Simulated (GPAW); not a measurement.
# Deformation density of P

P, orthorhombic, space group Cmce (No. 64), a = 3.328 Å, b = 11.223 Å and c = 4.521 Å. The map shows the electron density less that of free, spherical, neutral atoms set at the same places, in a plane through a P atom and its nearest neighbour. It comes from a PBE density from GPAW (a 450 eV cutoff and 6 × 4 × 6 k-points in the primitive cell). The cell and the atoms were relaxed with PBE first. Red marks more electrons than in the free atoms, blue fewer; grey discs hide the 0.65 Å about each nucleus in or near the plane.

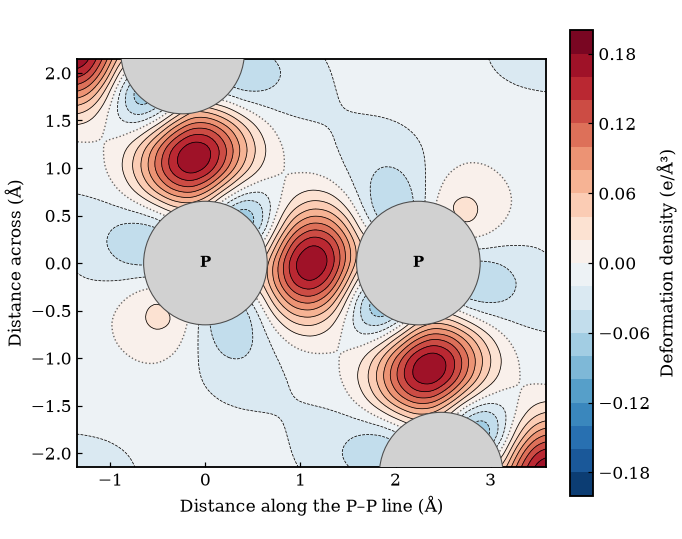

The two atoms are 2.24 Å apart, and the deformation density between them is highest about halfway, at 0.193 e/Å³. This pile-up between the nuclei is the sign of a covalent bond.

Unless a measurement is named, the values are calculated.

Cost of the run (GPAW, SCF and density, PBE, P, 4 atoms, k-mesh 6×4×6, cutoff 450 eV): 7.3 s of wall time on 8 MPI ranks of Arm Neoverse V2, shared host.
